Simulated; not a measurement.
# A ladder of settings on (5,5) carbon nanotube bundle (80 atoms), part 2 of 2

Aim: see how far forces, energy and pressure of (5,5) carbon nanotube bundle (80 atoms) move when the settings change, and what each change costs. A setting counts as converged where the r.m.s. difference of forces stays under 1 % of the r.m.s. force.

Kohn-Sham DFT, PBE+D3(BJ), PAW (set soft_2), plane waves.

So far. Step 3 (Cutoff 250 eV): Forces differ from the reference by 152 meV/Å r.m.s., 72 % of their size, far over a tolerance of 1 %; the energy by +541 meV/atom and the pressure by +8.6 GPa. The setting is coarser than the default on purpose. Step 4 (Own harder PAW set (820 eV)): Forces differ from the reference by 0.67 meV/Å r.m.s., 0.32 % of their size; the pressure by -0.036 GPa.

In doubt: Bader basins on short bonds can need a finer grid (step 2), which bears on Bader charges.

## Step 5: Γ point alone

Dropping to Γ tests how far the cell itself samples the zone.

This step: Kohn-Sham DFT, PBE+D3(BJ), PAW (set soft_2), plane waves.

Contents of input.yaml:

```yaml
crystal:
  lattice:
    - [10.08135, 0.0, 0.0]
    - [-5.04067, 8.7307, 0.0]
    - [0.0, 0.0, 9.72051]
  atoms:
    [... the 80 atom lines of step 2 ...]
kpoints:
  mp_grid: { grid: [1, 1, 1] }
hamiltonian:
  xc: pbe
  dispersion: d3bj
scf:
  occupations: { method: fermi_dirac, width: 0.05 }
output:
  forces: true
  stress: true
  populations: true
  dos:
    method: { smearing: { sigma: 0.1 } }
    de: 0.1
    projected: { site_lists: { C: [C] } }
  eigenvalues: true
```

Command:

```
> dft run input.yaml --threads 4 --pin off --max-ram 8192MiB --backend cpu --events-out ev --progress --plain --runs-dir out
```

Numbers of over 12 decimals in the logs are rounded to 6 here.

Log:

```text
[...]
Crystal: 80 atoms, lattice volume = 855.572 Å³
Basis set: ecut = 420 eV, 16749 PW (Γ), exchange–correlation on 144×144×144 points (8 copies of the dense FFT grid, shifted against one another)
Bands: 240, of which v1, the nominal top of the filled ones, is band 160 counted from 1 (159 counted from 0)
Symmetry: 32 space group operations
[...]
k-points: 1
[...]
SCF iter   1: F=—  HF=-20070.468825 eV  |F-HF|=—  |Δ(HF+E_count)|=         —  Δρ=5.57e-3  dr2=2.18e-1  ethr=1.77e-3  ⟨swp⟩=12.0  Hψ=1352  notcnv=0  defer=37
[...]
SCF iter   8: F=-20070.515716 eV  HF=-20070.515716 eV  |F-HF|=2.25e-8  |Δ(HF+E_count)|=   2.00e-7  Δρ=1.62e-6  dr2=3.73e-8  ethr=3.13e-11  ⟨swp⟩=18.0  Hψ=1859  notcnv=0
SCF 1 converged in 8 iterations: F = -20070.515716 eV  dr2 = 3.73e-8
[...]
SCF converged after 8 iterations
Free energy (F): -20070.515716 eV
[...]
Internal energy: -20070.515713 eV  (E = F + TS)
E sigma→0 (E₀):  -20070.515715 eV
Entropy (-TS):   -0.000003 eV (-0.000 meV/atom)
Fermi energy:    5.202621 eV
[...]
--- Forces (eV/Å), atoms counted from 1 ---
  atom   1  C      0.39405794     0.56182259    -0.00000000
  atom   2  C      0.46779809    -0.24884776     0.00000000
  atom   3  C     -0.00428208     0.49979173    -0.00000000
  atom   4  C      0.54946121     0.15415111     0.00000000
  atom   5  C     -0.35030950     0.42138288    -0.00000000
  atom   6  C      0.35030974     0.42138268    -0.00000000
  atom   7  C     -0.54946112     0.15415142     0.00000000
  atom   8  C      0.00428237     0.49979173     0.00000000
  atom   9  C     -0.46779823    -0.24884749     0.00000000
  atom  10  C     -0.39405762     0.56182281     0.00000000
  atom  11  C     -0.39405794    -0.56182259    -0.00000000
  atom  12  C     -0.46779809     0.24884776    -0.00000000
  atom  13  C      0.00428208    -0.49979173     0.00000000
  atom  14  C     -0.54946121    -0.15415111     0.00000000
[...]
atom  79  C      0.46779823     0.24884749     0.00000000
  atom  80  C      0.39405762    -0.56182281    -0.00000000
  max |Σ_I F_I| component: 2.39e-15 eV/Å
--- Stress (GPa, compression-positive) ---
        9.064701       0.000000      -0.000000
        0.000000      10.566098       0.000000
        0.000000      -0.000000      13.143707
  P = ⅓ Tr σ = 10.9248 GPa (109.248 kbar)
--- Band table (eV) ---
[...]
--- Löwdin populations: 80 sites ---
  site symbol       q [e]
     0      C      3.9611
     1      C      3.9582
     2      C      3.9639
[...]
79      C      3.9611
  spilling = 0.009933 (of n_electrons = 320.000000)
```

Wall time 6 s (4 threads of Arm Neoverse V2, shared host); peak memory 0.9 GiB.

Forces differ from the reference by 275 meV/Å r.m.s., 131 % of their size, far over a tolerance of 1 %; the energy by -3.1 meV/atom and the pressure by -0.10 GPa. The setting is coarser than the default on purpose.

## Step 6: Dispersion D3(BJ)+ATM

The three-body term is added to the pairwise D3(BJ) of the reference. Such a term doesn't depend on the density, so the levels stay.

This step: Kohn-Sham DFT, PBE+D3(BJ) with three-body term, PAW (set soft_2), plane waves.

input.yaml, the sections that differ from step 5:

```yaml
kpoints:
  mp_grid: { grid: [2, 2, 2] }
hamiltonian:
  xc: pbe
  dispersion: d3bjatm
output:
  forces: true
  stress: true
  populations: true
  dos:
    method: { smearing: { sigma: 0.08 } }
    de: 0.1
    projected: { site_lists: { C: [C] } }
  eigenvalues: true
# crystal, scf: as in step 5
```

Log:

```text
[...]
Crystal: 80 atoms, lattice volume = 855.572 Å³
Basis set: ecut = 420 eV, 16749 PW (Γ), exchange–correlation on 144×144×144 points (8 copies of the dense FFT grid, shifted against one another)
Bands: 240, of which v1, the nominal top of the filled ones, is band 160 counted from 1 (159 counted from 0)
Symmetry: 32 space group operations
[...]
k-points: 6 of 8
[...]
SCF iter   1: F=—  HF=-20069.722562 eV  |F-HF|=—  |Δ(HF+E_count)|=         —  Δρ=4.89e-3  dr2=1.60e-1  ethr=1.77e-3  ⟨swp⟩=10.0  Hψ=7957  notcnv=0  defer=237
[...]
SCF iter   7: F=—  HF=-20069.788347 eV  |F-HF|=—  |Δ(HF+E_count)|=   8.18e-5  Δρ=6.99e-6  dr2=5.48e-7  ethr=3.23e-9  ⟨swp⟩=2.0  Hψ=1917  notcnv=0  defer=326
SCF iter   8: F=-20069.788347 eV  HF=-20069.788347 eV  |F-HF|=4.81e-8  |Δ(HF+E_count)|=   2.25e-7  Δρ=3.06e-6  dr2=9.47e-8  ethr=3.13e-11  ⟨swp⟩=21.7  Hψ=10880  notcnv=0
SCF 1 converged in 8 iterations: F = -20069.788347 eV  dr2 = 9.47e-8
[...]
SCF converged after 8 iterations
Free energy (F): -20069.788347 eV
[...]
Internal energy: -20069.788340 eV  (E = F + TS)
E sigma→0 (E₀):  -20069.788344 eV
Entropy (-TS):   -0.000007 eV (-0.000 meV/atom)
Fermi energy:    5.220905 eV
[...]
Σ components = -20069.788347   (vs F -20069.788347, Δ=0.00e0)
--- Forces (eV/Å), atoms counted from 1 ---
  atom   1  C      0.37291507     0.02333351     0.00000000
  atom   2  C      0.26593026     0.16924149    -0.00000000
  atom   3  C      0.30739555     0.20555533    -0.00000000
  atom   4  C      0.11833492     0.37621359     0.00000000
[...]
atom  80  C      0.37291506    -0.02333372     0.00000000
  max |Σ_I F_I| component: 3.33e-16 eV/Å
--- Stress (GPa, compression-positive) ---
        8.415439       0.000000      -0.000000
        0.000000       8.548289       0.000000
        0.000000       0.000000      16.302969
  P = ⅓ Tr σ = 11.0889 GPa (110.889 kbar)
--- Band table (eV; the first three rows and the last of 6) ---
[...]
--- Löwdin populations: 80 sites ---
  site symbol       q [e]
     0      C      3.9610
     1      C      3.9593
     2      C      3.9608
[...]
79      C      3.9610
  spilling = 0.009947 (of n_electrons = 320.000000)
```

It took 38 s on 4 threads; peak memory 4.2 GiB.

Forces differ from the reference by 2.0 meV/Å r.m.s., 0.96 % of their size; the pressure by +0.060 GPa.

## Step 7: Cutoff 500 eV

A higher cutoff tests whether the basis of the reference is converged. It goes from 420 to 500 eV.

This step: Kohn-Sham DFT, PBE+D3(BJ), PAW (set soft_2), plane waves.

input.yaml, the sections that differ from step 6:

```yaml
hamiltonian:
  xc: pbe
  dispersion: d3bj
output:
  forces: true
  stress: true
  populations: intrinsic
  dos:
    method: { smearing: { sigma: 0.1 } }
    de: 0.1
    projected: { site_lists: { C: [C] } }
  eigenvalues: true
basis:
  ecutwfc: "500 eV"
# crystal, kpoints, scf: as in step 6
```

Log:

```text
[...]
Crystal: 80 atoms, lattice volume = 855.572 Å³
Basis set: ecut = 500 eV, 21731 PW (Γ), exchange–correlation on 150×150×144 points (8 copies of the dense FFT grid, shifted against one another)
Bands: 240, of which v1, the nominal top of the filled ones, is band 160 counted from 1 (159 counted from 0)
Symmetry: 32 space group operations
[...]
k-points: 6 of 8
[...]
SCF iter   1: F=—  HF=-20070.417620 eV  |F-HF|=—  |Δ(HF+E_count)|=         —  Δρ=4.91e-3  dr2=1.60e-1  ethr=1.77e-3  ⟨swp⟩=10.0  Hψ=7957  notcnv=0  defer=237
[...]
SCF iter   8: F=—  HF=-20070.483450 eV  |F-HF|=—  |Δ(HF+E_count)|=   2.41e-7  Δρ=3.15e-6  dr2=1.03e-7  ethr=3.13e-11  ⟨swp⟩=21.5  Hψ=10941  notcnv=0
SCF iter   9: F=-20070.483450 eV  HF=-20070.483450 eV  |F-HF|=2.12e-9  |Δ(HF+E_count)|=   1.06e-8  Δρ=5.85e-7  dr2=2.36e-9  ethr=3.13e-11  ⟨swp⟩=4.0  Hψ=3822  notcnv=0
SCF 1 converged in 9 iterations: F = -20070.483450 eV  dr2 = 2.36e-9
[...]
SCF converged after 9 iterations
Free energy (F): -20070.483450 eV
[...]
Internal energy: -20070.483443 eV  (E = F + TS)
E sigma→0 (E₀):  -20070.483447 eV
Entropy (-TS):   -0.000007 eV (-0.000 meV/atom)
Fermi energy:    5.220678 eV
[...]
Σ components = -20070.483450   (vs F -20070.483450, Δ=0.00e0)
--- Forces (eV/Å), atoms counted from 1 ---
  atom   1  C      0.37663793     0.02425992    -0.00000000
  atom   2  C      0.26943963     0.17102983     0.00000000
  atom   3  C      0.30985958     0.20810934    -0.00000000
  atom   4  C      0.11999863     0.37911563    -0.00000000
[...]
atom  80  C      0.37663792    -0.02426014     0.00000000
  max |Σ_I F_I| component: 8.33e-16 eV/Å
--- Stress (GPa, compression-positive) ---
        8.328792       0.000000      -0.000000
        0.000000       8.460361       0.000000
       -0.000000       0.000000      16.324116
  P = ⅓ Tr σ = 11.0378 GPa (110.378 kbar)
--- Band table (eV; the first three rows and the last of 6) ---
[...]
--- intrinsic populations: 80 sites ---
  site symbol       q [e]
     0      C      4.0006
     1      C      3.9994
     2      C      4.0004
[...]
79      C      4.0006
  spilling = -0.000000 (of n_electrons = 320.000000)
```

Wall time 49 s (4 threads); peak memory 5.3 GiB.

Forces differ from the reference by 0.16 meV/Å r.m.s., 0.078 % of their size, well within a tolerance of 1 %; the energy by -2.7 meV/atom.

## Step 8: What each setting buys

Differences are against the plane-wave reference (Kohn-Sham DFT, PBE+D3(BJ), PAW (set soft_2), plane waves), whose r.m.s. force component is 0.210 eV/Å. Energies are set beside the reference only for runs with its functional, potentials and electron count. The program adds a Pulay correction for the finite basis to its stress, so pressure follows the cutoff otherwise than in a code without one. Times are for 4 threads of Arm Neoverse V2, shared host. The reference's time includes Bader charges and grids, which some other runs skip.

```tsv
run	Δ force, r.m.s. (meV/Å)	share of r.m.s. force (%)	Δ energy (meV/atom)	Δ pressure (GPa)	cycles	time	host memory (GiB)
reference	-	-	-	-	8	4.9 min	4.2
cutoff 250 eV	152	72.3	541	8.64	9	19 s	2.3
own harder PAW set (820 eV)	0.673	0.321	-	-0.0362	10	96 s	5.8
Γ point alone	275	131	-3.07	-0.103	8	6 s	0.90
dispersion D3(BJ)+ATM	2.01	0.957	-	0.0605	8	38 s	4.2
cutoff 500 eV	0.163	0.0779	-2.67	0.0094	9	49 s	5.3
```

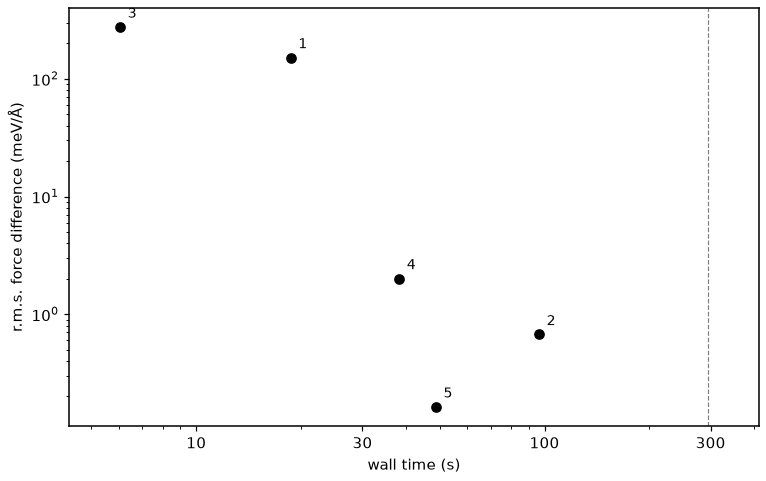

Force difference from the reference against wall time; the dashed line marks the reference's time. Points: 1 cutoff 250 eV; 2 own harder PAW set (820 eV); 3 Γ point alone; 4 dispersion D3(BJ)+ATM; 5 cutoff 500 eV.

## Step 9: What the reference run shows

The comparisons rest on this run, so its electronic structure is set out here.

Length of the force by element:

```tsv
element	coordination	atoms	mean length of the force (eV/Å)	spread	least	most
C	all	80	0.362	0.0275	0.319	0.398
```

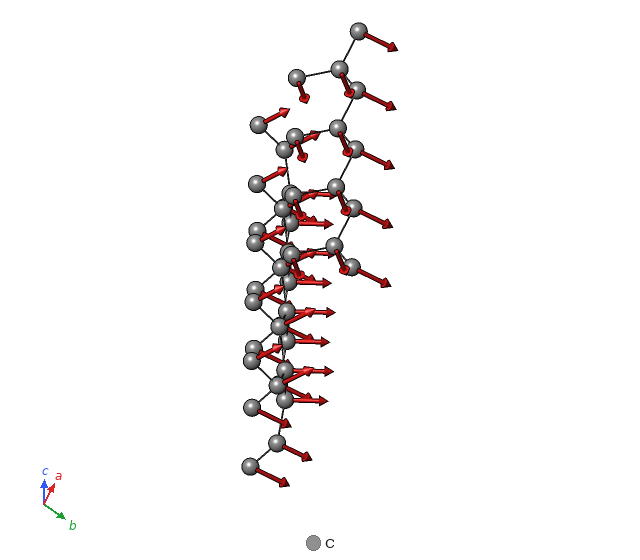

Forces as arrows; the longest in the cell is 0.398 eV/Å. Drawn is a slice 4 Å thick, seen at a slant to the ac plane.

The mean of these charges, 0.040 e, is only the charge that the projection spills.

Löwdin charges by element (they lack the spilled electrons, 0.040 e an atom on average):

```tsv
element	coordination	atoms	mean charge (e)	spread	least	most
C	all	80	0.0398	8.0e-4	0.039	0.0408
```

Bader charges by element:

```tsv
element	coordination	atoms	mean Bader charge (e)	spread	least	most
C	all	80	0	6.0e-4	-8.0e-4	9.0e-4
```

States in the cell by windows of 1 eV, zero at the Fermi level; the larger projections on atomic orbitals stand beside the total:

```tsv
from (eV)	to (eV)	total	C p	C s
-14	-13	14.0	8.6	5.3
-13	-12	12.0	8.0	3.9
-12	-11	16.7	11.4	5.1
-11	-10	7.1	5.8	1.2
-10	-9	22.1	18.1	3.8
-9	-8	14.5	12.2	2.0
-8	-7	33.3	30.7	2.1
-7	-6	32.1	30.8	1.1
-6	-5	22.3	21.5	0.7
-5	-4	25.7	25.0	0.6
-4	-3	18.3	18.1	0.1
-3	-2	16.8	16.6	0.1
-2	-1	8.2	8.2	0.0
-1	0	3.4	3.4	0.0
0	1	3.9	3.8	0.0
1	2	14.1	13.3	0.3
2	3	16.8	15.5	0.4
3	4	10.8	7.6	0.3
4	5	15.4	10.1	0.8
```

Between -21 and -14 eV lie 73 more states.

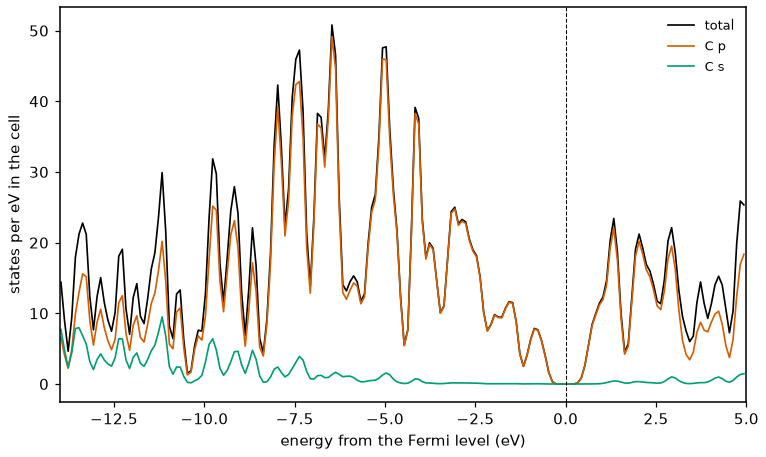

Total and projected density of states, with the broadening of the input.

The levels nearest the highest filled one (over half full), pooled over k-points and spins:

```tsv
level less the highest filled one (eV)	occupation
-0.184	2
-0.184	2
-0.152	2
-0.152	2
0	2
0	2
1.19	0
1.19	0
1.33	0
1.33	0
1.37	0
1.37	0
```

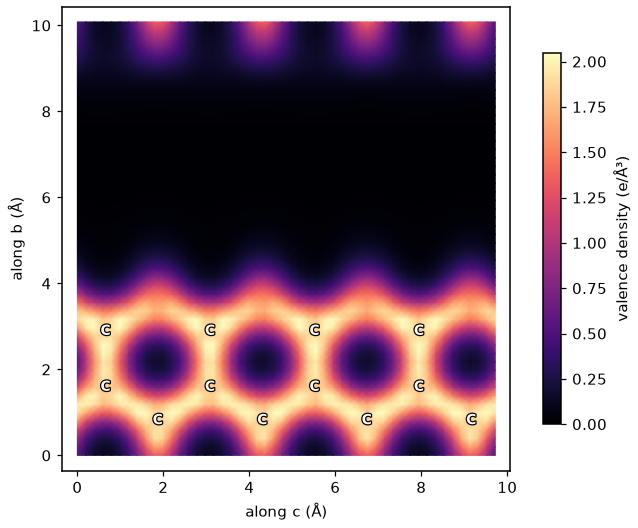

Valence density in the cb plane at fractional x = 0.368, with atoms of C within 0.2 Å of it. It is the smooth field of the valence electrons, not physical close to the nuclei. The map starts off the cell's origin, so that atoms lie inside it.

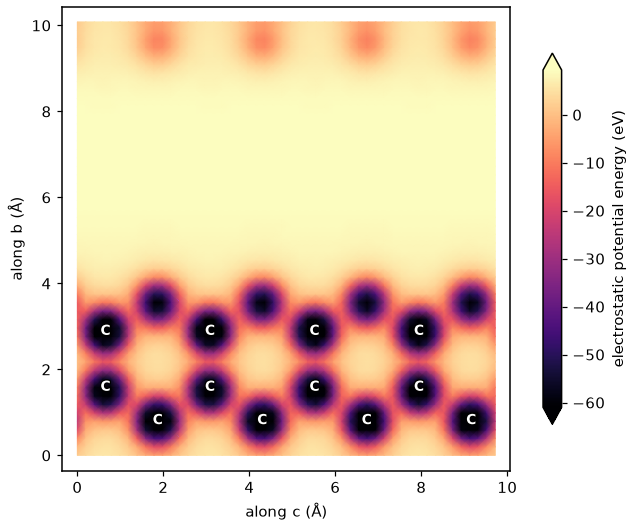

Electrostatic potential energy in the cb plane at fractional x = 0.368, with atoms of C within 0.2 Å of it. With pseudopotentials it is smooth inside the atoms' cores, unlike the true potential. The map starts off the cell's origin, so that atoms lie inside it.

Löwdin charges run from +0.04 to +0.04 e, about a mean that is the spilled charge alone. Mean Bader charges: C +0.00 e.

## Step 10: Distances and neighbours

These statistics describe the geometry on which the runs were made.

Density 1.86 g/cm³, 10.69 Å³ an atom.

Pair distribution function in bins of 0.2 Å:

```tsv
r (Å)	total
1.40	6.30
1.60	0.00
1.80	0.00
2.00	0.00
2.20	0.00
2.40	4.34
2.60	0.00
2.80	1.63
3.00	0.00
3.20	0.00
3.40	0.14
3.60	1.56
3.80	0.97
4.00	0.95
4.20	1.24
4.40	0.78
4.60	1.17
4.80	0.72
5.00	1.93
5.20	0.31
5.40	0.35
5.60	1.73
5.80	0.62
6.00	0.84
6.20	1.32
6.40	1.46
6.60	1.15
6.80	1.13
```

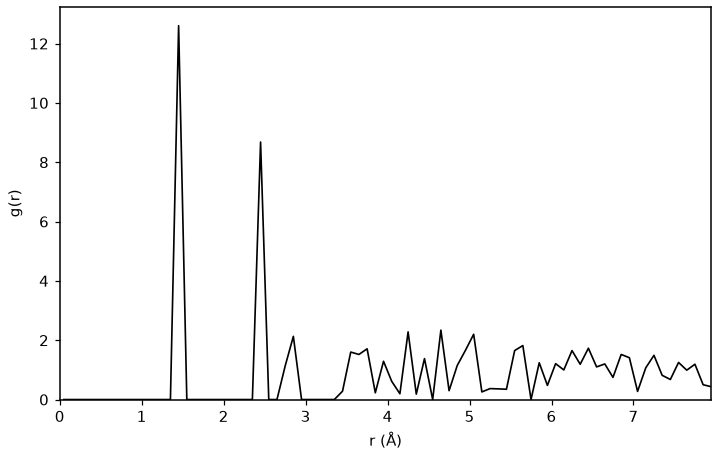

Pair distribution functions.

Bonds by pair of elements; cutoffs follow the first minimum of g(r), held within bounds set by covalent radii, and pairs that aren't listed don't count as bonded:

```tsv
pair A-B	cutoff (Å)	bonds	mean length (Å)	spread (Å)	shortest (Å)	B about A	A about B
C-C	1.82	120	1.41	0	1.41	3	3
```

How many atoms have how many bonded neighbours:

```tsv
element	mean	3
C	3	80
```

Bond angles, per cent of each kind in bins of 5°:

```tsv
angle (°)	C-C-C
115–120	100.0
```

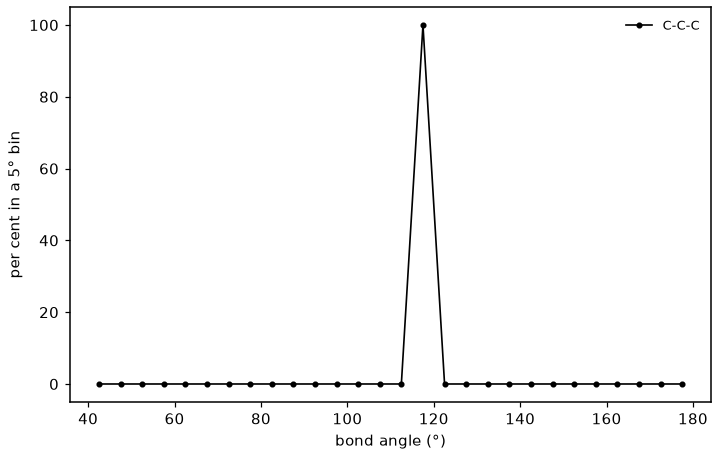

Distributions of the most common bond angles.

Bond angles (no mean is given where the spread exceeds 20°):

```tsv
angle	count	mean (°)	spread (°)
C-C-C	240	119	0.5
```

Rings of the network by King's shortest-path rule, up to 12 atoms, one path for each pair of neighbours; H, halogens, alkali and alkaline-earth atoms are left out, and the last column divides by all other atoms, bonded or not:

```tsv
ring size (atoms)	rings	per network atom
6	40	0.5
```

By these cutoffs all C atoms have 3 bonded neighbours. The C-C-C angle averages 119° with a spread of 0.5°. All rings counted have 6 atoms.

The surroundings of C53, picked at random, nearest first, numbered as they follow in the input and with coordinates relative to it.

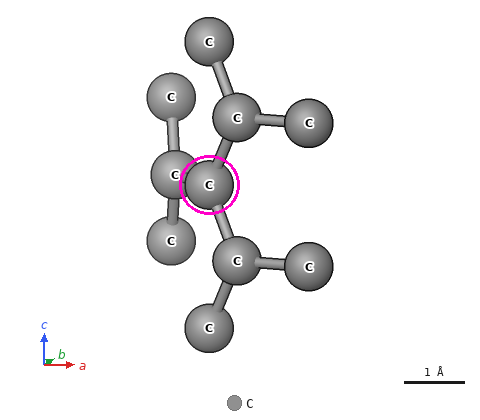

The atoms of the table, within 2.4 Å (arrows a, b, c point along x, y, z); some may hide others; the central atom is ringed.

```tsv
atom	x	y	z	distance (Å)	bonds	Löwdin charge (e)	Fx	Fy	Fz (eV/Å)
C53	0.00	0.00	0.00	0.00	3	0.04	-0.31	-0.21	0.00
C54	0.57	-0.41	1.22	1.41	3	0.04	-0.12	-0.38	0.00
C34	0.57	-0.41	-1.22	1.41	3	0.04	-0.12	-0.38	0.00
C52	-0.84	1.13	0.00	1.41	3	0.04	-0.27	-0.17	0.00
C71	-1.06	1.80	1.22	2.42	3	0.04	-0.38	-0.02	0.00
C51	-1.06	1.80	-1.22	2.42	3	0.04	-0.38	-0.02	0.00
C55	1.91	-0.85	1.22	2.42	3	0.04	-0.10	-0.33	0.00
C35	1.91	-0.85	-1.22	2.42	3	0.04	-0.10	-0.33	0.00
C73	0.00	0.00	2.43	2.43	3	0.04	-0.31	-0.21	0.00
C33	0.00	0.00	-2.43	2.43	3	0.04	-0.31	-0.21	0.00
```

The column of bonds counts only the pairs C-C within 1.82 Å; other neighbours, such as metal atoms beside each other in a compound, aren't counted, and periodic images can show an atom twice.

## Step 11: Outcome

- free energy per atom: -250.8784 eV/atom
- density: 1.865 g/cm³
- pressure: 11.03 GPa
- r.m.s. force component: 0.2098 eV/Å
- wall time of the 6 DFT runs: 8.4 min

In words: Tightening the reference moves its forces by 0.078 % with a cutoff of 500 eV, within the tolerance. No finished run tests a denser k-mesh on its own, so convergence there is open. Of the other numerical variants, cutoff 250 eV (72 %) and Γ point alone (131 %) lie over 1 %. Among the changes of functional, dispersion, potentials or spin set against this reference, dispersion D3(BJ)+ATM moves the forces most, by 2.0 meV/Å r.m.s. (0.96 %).

No gap is quoted: a carbon tube of such indices can be metallic, and the k-points needn't hold the crossing of its bands. With the cutoffs above, all C atoms have 3 bonded neighbours.

What to keep in mind: The geometry was minimised with a classical potential and isn't relaxed at this level: its force components are 0.21 eV/Å r.m.s. The stress is far from hydrostatic: its diagonal is 8.3, 8.5, 16.3 GPa, compression counted positive. The pressure of 11 GPa means that a free cell would grow at this level.

[Logs are printed without paths, hosts, clocks, repeated set-up lines and the standing remarks that a program may print on its own settings, such as how far it seeks lower states.]

[Hosts, paths, dates, database ids (printed as entryN), source tags and the programs' standing remarks are cut or masked in the printed files.]
